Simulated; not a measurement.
Input

```
crystal:
  periodic: [false, false, false]
  atoms:
    - {symbol: C, position_ang: [-0.973596, 1.645623, -1.248437]}
    - {symbol: Cu, position_ang: [-0.959737, -0.169852, -0.883555]}
    - {symbol: F, position_ang: [-1.397758, -1.861988, -0.256293]}
    - {symbol: Li, position_ang: [-2.715123, -1.038429, 0.413117]}
    - {symbol: Si, position_ang: [-2.395227, 1.566068, -0.326994]}
    - {symbol: H, position_ang: [-0.232006, 2.182553, -1.831092]}
basis:
  gaussian: {orbitals: def2-TZVPD}
hamiltonian: {xc: pbe0}
output: {forces: true, orbitals: {seedname: orbitals}}
```

Run with:

```sh
dft run input.yaml --threads 2 --pin off --max-ram 4350MiB --events-out events.jsonl --progress --plain --runs-dir runs
```

Geometry: B3LYP/6-31G*.

All numbers below come from isolated molecule in a Gaussian basis; Kohn-Sham density functional theory, functional PBE0.

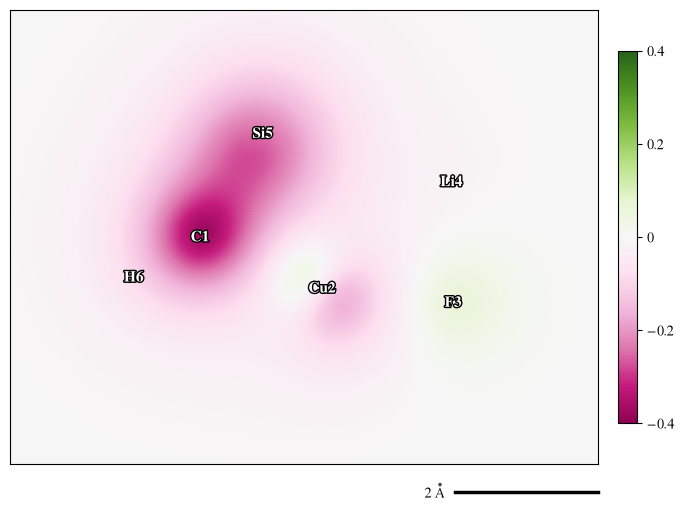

CHCuFLiSi. The HOMO on a plane 0.8 Å above the molecular plane (values in Å⁻³ᐟ²; the overall sign is arbitrary).

### Describe this orbital and give its energy.

It lies mainly on C1 (about 40 %), Si5 (about 35 %) and Cu2 (about 20 %); it changes sign across the molecular plane (π type); π-bonding across C1–Cu2, C1–Si5 and Cu2–Si5. Its energy is −5.86 eV.

Timing: the run behind this (6 atoms in its input) took 12 s (wall time) on 2 threads of Intel Xeon at 2.5 GHz (Skylake/Cascade Lake). The host was shared, so the time is rough. The program was a development build.
